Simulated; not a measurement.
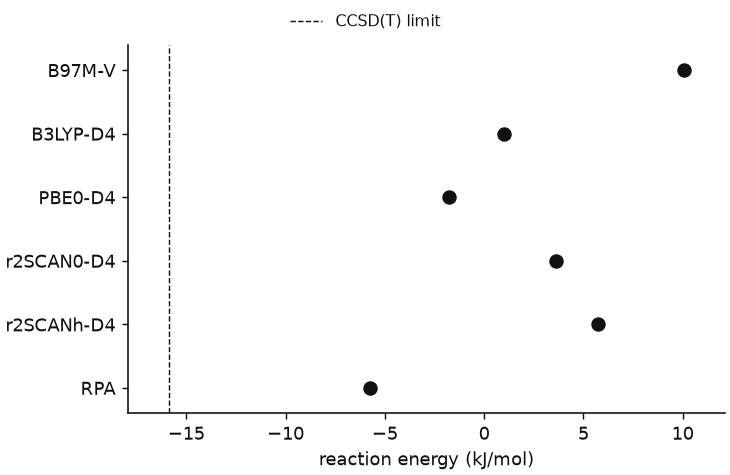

Electronic reaction energy of CHBr₂F (FC(Br)Br) + HBr (Br) → CHBr₃ (BrC(Br)Br) + HF (F) (SMILES in brackets) at several levels (functionals in def2-TZVPP unless a basis is named), isolated molecules at PBE0-D4 triple-zeta geometries, minima by their frequencies, no zero-point or thermal terms. The line is frozen-core CCSD(T) at the basis limit (MP2 extrapolated from triple and quadruple zeta, plus CCSD(T) less MP2 in a smaller set). RPA holds a correlation term that converges slowly with the basis, so part of the distance to the limit is basis error. The limit lies 7.0 kJ/mol from CCSD(T)/def2-TZVPP, so the line itself is uncertain by a part of that.

Q: What do zero-point energy and temperature add?

A: Zero-point change 2.9 kJ/mol; at 298.15 K and 1 bar the CCSD(T) limit plus thermal terms gives an enthalpy of reaction of −11.4 and a free energy of −8.1 kJ/mol (harmonic PBE0-D4 modes, ideal gas).

Q: What range do the values span, the line included?

A: From −15.9 kJ/mol (CCSD(T) limit) to 10.1 kJ/mol (B97M-V).

Note: no scalar relativity up to krypton; outer-core shells are correlated without core-valence functions, which makes the correlated values less sure.
